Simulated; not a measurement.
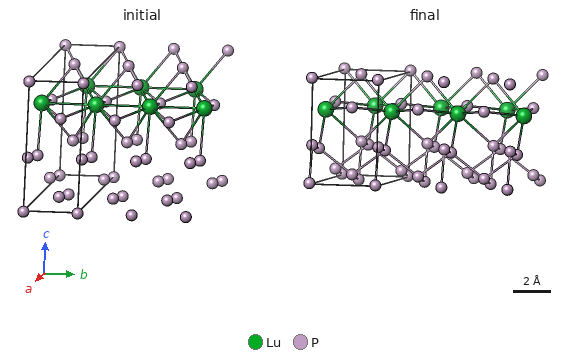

The structure of a crystal of LuP5 (built on the LiMg5-8 type type) before (left) and after (right) a relaxation, at one scale.

A ball-and-stick model of the conventional cell (2 times the calculation's cell), repeated 1 × 3 × 1 with one cell outlined, seen slightly off an axis. Lengths and directions refer to the drawn axes.

Level of theory: DFT, PBEsol, plane waves, PAW. Set-up: plane-wave cutoff 420 eV; k-point mesh 8 × 8 × 4; occupations fermi dirac; smearing width 0.03 eV; no spin polarisation; cell and atoms relaxed; force threshold 0.01 eV/Å; at most 120 steps.

**What changed between the two?**

The run was cut off at its time limit before the relaxation converged, so the last structure is only a point on the way. Over 20 accepted moves (22 points after the start) the energy falls by 841 meV per atom. The largest force component goes from 0.51 to 0.015 eV/Å. The pressure goes from −14.22 to 0.00 GPa. The line search rejected the trial step at point 14 of the run. The SCF was repeated once at an unchanged geometry on a basis and grid sized afresh for the cell, which shifted the energy by 5.9 meV per atom at most. A P atom moves most relative to the cell: 0.88 Å roughly along +a. By element the largest moves are P 0.88 Å, Lu 0.48 Å. Cell: a 11.097 → 10.073 Å (−9.2 %), b 3.036 → 3.701 Å (+21.9 %), c 7.204 → 5.821 Å (−19.2 %), β 104.6° → 90.5°. Volume −7.6 %. Near-neighbour distances that change, for instance: P–P 3.087 → 2.165 Å, P–P 3.029 → 2.156 Å, P–P 2.981 → 2.123 Å, P–P 2.982 → 2.167 Å. New bonds form: P–P (2.98 → 2.12 Å), P–P (2.98 → 2.17 Å), P–P (3.03 → 2.16 Å), P–P (3.09 → 2.16 Å). Among the angles between lasting bonds that change: Lu–P–Lu 61.3° → 84.4°, Lu–P–Lu 61.2° → 80.9°, Lu–P–Lu 146.2° → 137.9°. The space group stays Cm (No. 8).

Time and hardware: the PBEsol relaxation behind this (6 atoms in its input) was stopped at its time limit after 9.3 min of wall time on 2 threads of AMD EPYC 7R43 (Zen 3), with a peak memory of 0.56 GiB. Launch command: `dft run input.yaml --threads 2 --pin off --max-ram 2211MiB --backend cpu --events-out ev --progress --plain --runs-dir out`. The host was shared, and the program was a development build.
